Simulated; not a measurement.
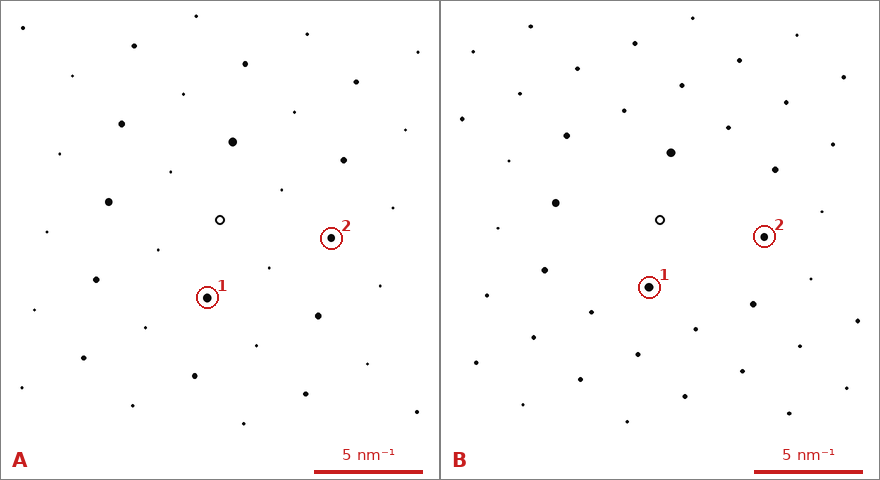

Kinematic electron diffraction patterns (300 kV, B = 0.5 Å², same scale) along [101] of the run's own cell, for the start and the end of one relaxation of NaCa2Rh with the program, DFT, PAW plane waves, r2scan. k mesh 7×7×7. The start is a generated model structure, and the relaxation ends in the nearest stationary point of its symmetry, not necessarily the ground state. Spot 1 is -1 1 1 and spot 2 is -1 -1 1 in both.

Start structure:

```yaml
crystal:
  lattice:
    - [3.82470, 0.00000, 0.00000]
    - [-1.91235, 3.31229, 0.00000]
    - [0.00000, -2.20819, 6.39179]
  atoms:
    - { symbol: Na, position: [0.00000, 0.00000, 0.00000] }
    - { symbol: Ca, position: [0.23400, 0.46800, 0.70200] }
    - { symbol: Ca, position: [0.76600, 0.53200, 0.29800] }
    - { symbol: Rh, position: [0.50000, 0.00000, 0.50000] }
```

Which pattern belongs to the start structure, and which to the relaxed one?

Answer. A is the start: its cell gives d(1) = 2.725 Å, d(2) = 1.912 Å and an angle of 90.0°. B is the relaxed structure, with d(1) = 3.159 Å (+15.9 %), d(2) = 2.036 Å (+6.5 %) and 90.0°.

Name reflections whose intensity changes strongly on relaxation.

Answer. 3 -2 -3 goes from 1.1 to 9.5 % of the strongest spot; 2 -2 -2 goes from 18 to 9.4 % of the strongest spot; 3 -1 -3 goes from 10 to 5.3 % of the strongest spot.

What did the relaxation do to the structure and the energy?

Answer. The volume changed by +68.1 % to 34.03 Å³ an atom; with the mean shift removed, the atoms moved by up to 0.45 Å relative to the cell (Ca most); the space group stayed R-3m (No. 166); the free energy fell by 510 meV an atom. Relaxed cell: a = 4.071 Å, b = 4.071 Å, c = 9.768 Å, α = 102.03°, β = 90.00°, γ = 120.00°.

Cost: the run behind this (4 atoms in its input) took 3.1 min (wall time) on 2 threads of Arm Neoverse V2, with a peak memory of 0.78 GiB. The command was `dft run input.yaml --threads 2 --pin off --max-ram 2560MiB --backend cpu --events-out ev --progress --plain --runs-dir out`. The host was shared with other jobs. The program was a development build.
